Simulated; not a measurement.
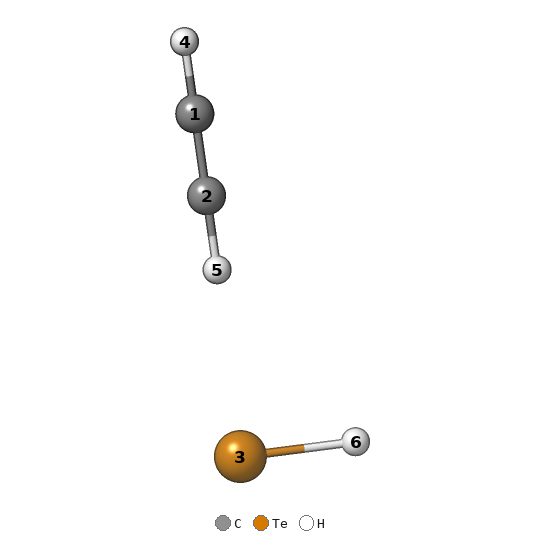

Atoms carry their numbers in the input. Charge −1, singlet. The geometry was computed by an optimisation with PBE-D4/def2-SVPD. No frequency run is at hand to confirm it as a minimum.

What are the angles C2–C1–H4, C1–C2–H5?

```
   angle  degrees
C2–C1–H4    180.0
C1–C2–H5    180.0
```

Run time: the run behind this (6 atoms in its input) took 36 s on 2 threads of Arm Neoverse V2. The host was shared, and the program was a development build.
